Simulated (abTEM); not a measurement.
# How CsCaF₃ diffracts electrons along [110]

CsCaF₃ (space group Pm3̄m, No. 221), with a = 4.558 Å. A parallel beam of 200 keV electrons enters along [110]; the intensities behind ever thicker crystals come from a multislice simulation (abTEM), averaged over 3 snapshots of vibrating atoms. Each diffracted beam stands for itself alone; its equivalents by symmetry are as strong.

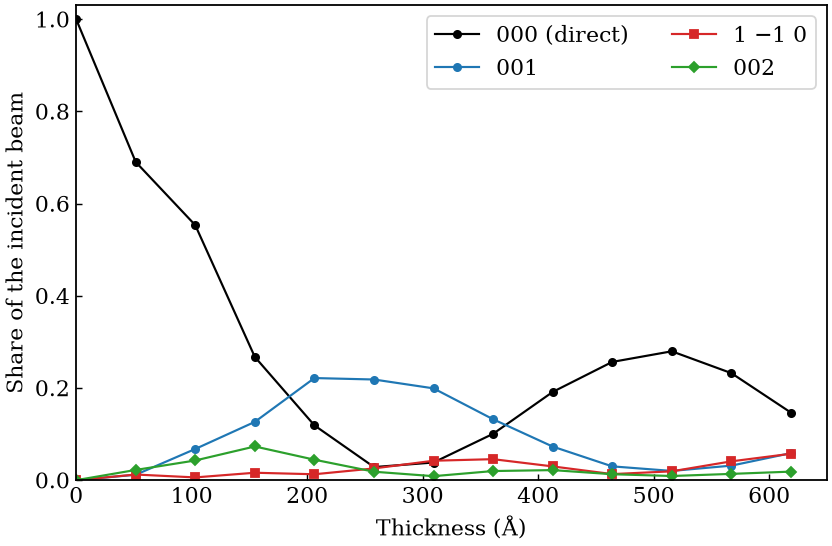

The direct beam falls to 3 % near 258 Å and is back at 28 % near 516 Å. Electrons scatter so strongly that those in the diffracted beams are scattered back again; in thick crystals intensity swings to and fro between the beams. The strongest diffracted beam, 001, reaches 22.2 % at 206 Å. The points lie 51 Å apart, so quicker swings would not show.

Run time: 53 s on 1 thread of AMD EPYC 9B45 (Zen 5), shared host (abTEM, diffraction pattern, CsCaF3).
